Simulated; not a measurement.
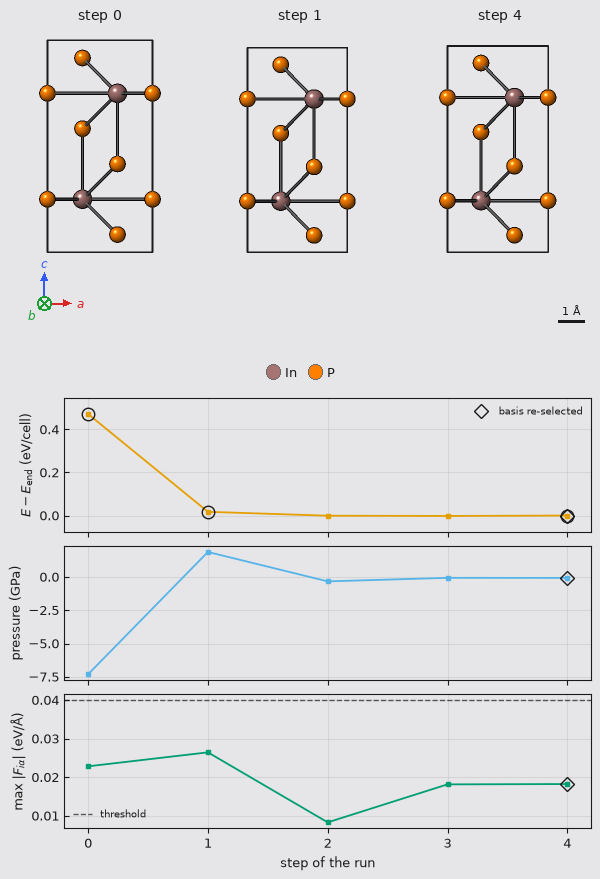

Frames of a relaxation of solid InP$_{3}$ (built on the Na3As type) (coarse preliminary run), marked on the history of the run. Style: ball-and-stick. Shown: the cell of the calculation, along the b axis.

Case: anti-Na3As type (P6_3/mmc, No. 194).

These are results of DFT r2SCAN, scalar-relativistic, plane waves, PAW, not measurements. Set-up: plane-wave cutoff 500 eV; k-point mesh 6 × 6 × 2; occupations gaussian; smearing width 0.1 eV; no spin polarisation; cell and atoms relaxed; force threshold 0.04 eV/Å; at most 70 steps.

> What happens along the run?

Over 3 accepted moves (4 points after the start) the energy falls by 0.471 eV per cell of the calculation. The largest force component goes from 0.023 to 0.018 eV/Å. The pressure goes from −7.31 to −0.07 GPa. At 1 point the geometry stayed and the basis and grid were re-selected for the new cell (energy shift of 1.8 meV per cell of the calculation at most each time). The largest moves relative to the cell, 0.006 Å, are those of P atoms. In stays in place. Cell: a = b 4.830 → 4.626 Å (−4.2 %), c 8.438 → 8.215 Å (−2.7 %). Volume −10.7 %. Among the contacts that change: In–P 3.123 → 3.004 Å, In–P 2.789 → 2.671 Å, In–P 2.813 → 2.732 Å. The space group stays P6_3/mmc (No. 194). From step 0 to 1: volume −12.8 %, energy −0.454 eV per cell of the calculation. From step 1 to 4: volume +2.4 %, energy −17.4 meV per cell of the calculation.

| step | E − E(0), meV/atom | largest force component, eV/Å | pressure, GPa | volume, Å³/atom | note |
| --- | --- | --- | --- | --- | --- |
| 0 | 0.00 | 0.0228 | -7.31 | 21.312 |  |
| 1 | -56.76 | 0.0264 | 1.87 | 18.595 |  |
| 2 | -59.03 | 0.0083 | -0.33 | 19.089 |  |
| 3 | -59.16 | 0.0181 | -0.07 | 19.033 |  |
| 4 | -58.94 | 0.0182 | -0.07 | 19.033 | same geometry, new basis |

Limits of the set-up: the k-point mesh is coarse for a cell with partly filled bands.

Run time: the r2SCAN cell relaxation behind this (8 atoms in its input) took 62 s on one thread of Arm Neoverse V2, with a peak memory of 0.79 GiB. Launch command: `dft run input.yaml --threads 1 --pin off --max-ram 3072MiB --backend cpu --events-out ev --progress --plain --runs-dir out`. The host was shared, so the time is rough. The program was a development build.
